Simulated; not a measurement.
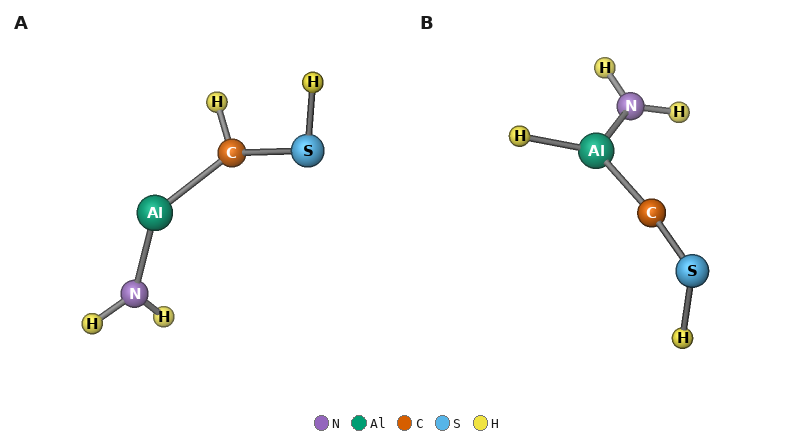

2 stationary structures of one formula. Geometries: PBE-D4/def2-SVP. Electronic energies: PBE-D4/def2-SVP, without zero-point energy. No frequency run is at hand to confirm each as a minimum. Each is one conformer, not always the lowest.

Which structure is the most stable?

A is lowest (C1); B lies 13.6 kcal/mol above it (C1).

Of two timed runs behind this (inputs of 8 atoms), the shorter took 33 s of wall time and the longer 41 s, on 2 threads of Arm Neoverse V2. The hosts were shared, and the program was a development build.
